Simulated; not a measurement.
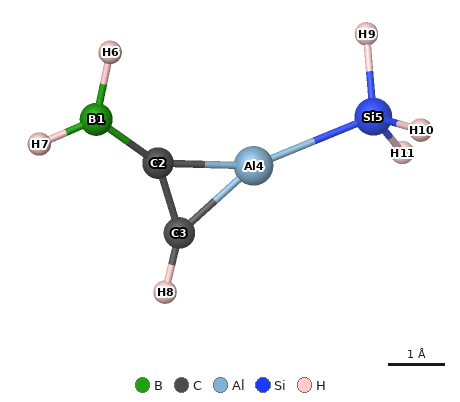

Starting structure of C2H6AlBSi. Style: ball-and-stick. Shown at a tilt.

The run prepares the start of a later molecular dynamics calculation, from a guessed geometry.

All numbers below come from an electronic-structure code, RKS PBE/STO-3G.

Input
```yaml
crystal:
  periodic: [false, false, false]
  atoms:
    - { symbol: B, position_ang: [-0.0347, -0.3309, 2.7135] }
    - { symbol: C, position_ang: [0.1541, -0.7223, 1.2227] }
    - { symbol: C, position_ang: [0.5896, -1.7309, 0.3011] }
    - { symbol: Al, position_ang: [0.1165, -0.2182, -0.526] }
    - { symbol: Si, position_ang: [-0.3218, 1.2307, -2.3515] }
    - { symbol: H, position_ang: [-0.532, 0.7964, 2.9367] }
    - { symbol: H, position_ang: [0.2101, -1.0222, 3.5878] }
    - { symbol: H, position_ang: [1.0865, -2.704, 0.177] }
    - { symbol: H, position_ang: [-1.4313, 2.1619, -1.969] }
    - { symbol: H, position_ang: [0.8969, 2.0241, -2.558] }
    - { symbol: H, position_ang: [-0.6686, 0.4585, -3.5137] }
basis:
  gaussian: { orbitals: STO-3G }
hamiltonian:
  xc: pbe
relax:
  f_tol: 0.02
  max_steps: 40
scf:
  lower_state_search: "off"
```

Run as
```bash
dft run input.yaml --threads 1 --pin off --max-ram 2048MiB --backend cpu --events-out ev --progress --plain --runs-dir out
```

> Where does the relaxation end?

H7 moves most after the best rigid fit: 2.11 Å. Largest moves by element: H 2.11 Å, B 0.72 Å, C 0.71 Å, Si 0.50 Å, Al 0.42 Å. Some distances before and after: B1–Al4 3.245 → 2.180 Å, C2–Al4 1.820 → 1.971 Å, Al4–Si5 2.371 → 2.282 Å, C2–C3 1.434 → 1.351 Å. Among the angles between lasting bonds that change: B1–C2–Al4 148.2° → 76.7°, C2–Al4–Si5 155.9° → 176.6°, C2–C3–H8 146.3° → 129.6°. Over 28 accepted moves (30 points after the start) the energy falls by 1.958 eV. The largest force component goes from 2.2 to 0.013 eV/Å. The line search rejected the trial steps at points 20, 29 of the run, counted from 0. The run took 65 s on 1 thread of Arm Neoverse V1, on a shared host, peak memory 0.13 GiB.

Final geometry:

```xyz
11

B     0.0302   -0.0395    2.0558
C     0.2748   -1.3830    1.4644
C     0.3803   -2.0148    0.2751
Al    0.0443   -0.2272   -0.1161
Si   -0.2379    1.2157   -1.8607
H    -1.0432    0.2237    2.4620
H     0.9447    0.5933    2.4427
H     0.5759   -3.0762    0.0589
H    -1.5160    1.9048   -1.7549
H     0.8165    2.2198   -1.8635
H    -0.2043    0.5264   -3.1432
```

The end point in the same view:

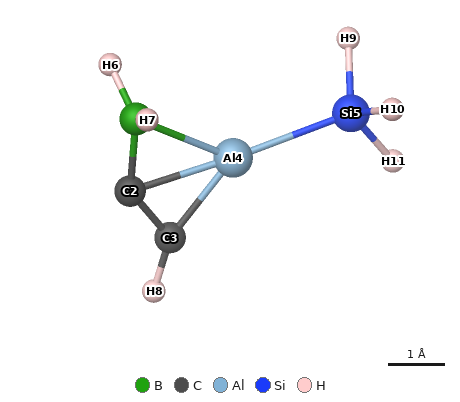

Limits of the set-up: STO-3G is a minimal basis, so the numbers are rough.
